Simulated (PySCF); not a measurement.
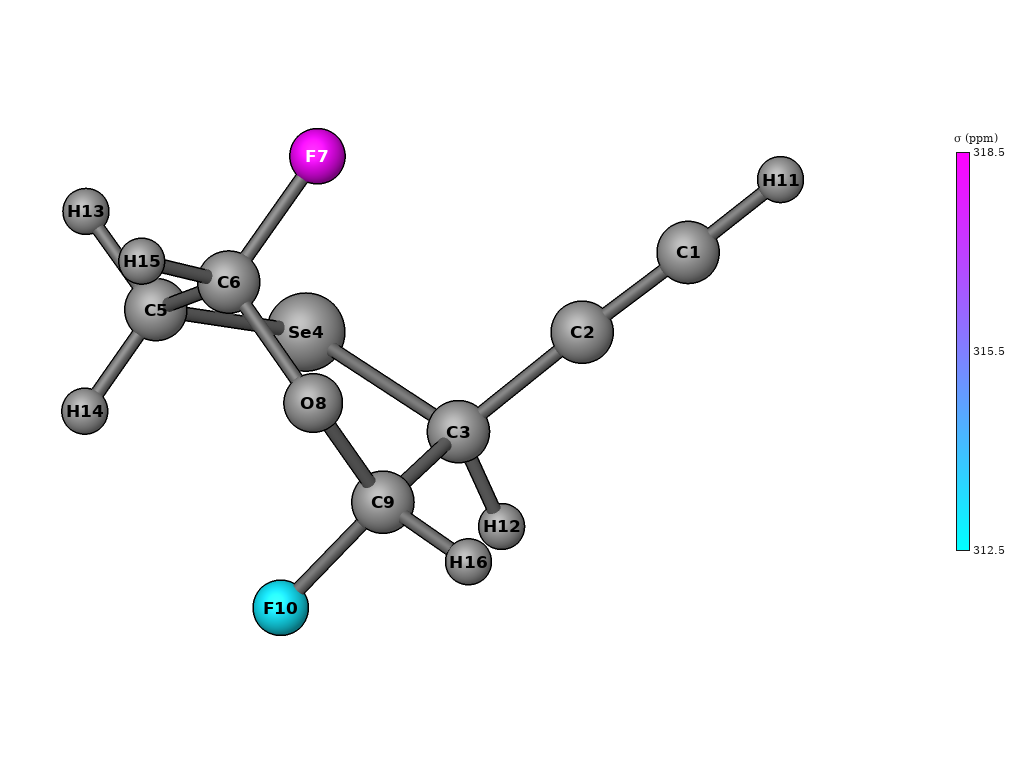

Atoms are coloured by their isotropic NMR shieldings (F only, the others grey). The computed structure is the end point of a PBE0-D3(BJ)/def2-SVP optimisation. No frequency run is at hand to confirm it as a minimum. Level of theory: GIAO PBE0/pcSseg-1 NMR shielding, non-relativistic, IEF-PCM dimethylsulfoxide (PySCF 2.14.0).

Give the isotropic NMR shieldings of the F atoms atom by atom.

| atom | σ (ppm) |
| --- | --- |
| F7 | 318.3 |
| F10 | 313.0 |

The PBE0/pcSseg-1 NMR shielding run behind this (16 atoms in its input) needed 68 s of wall time on one thread (processor not recorded).
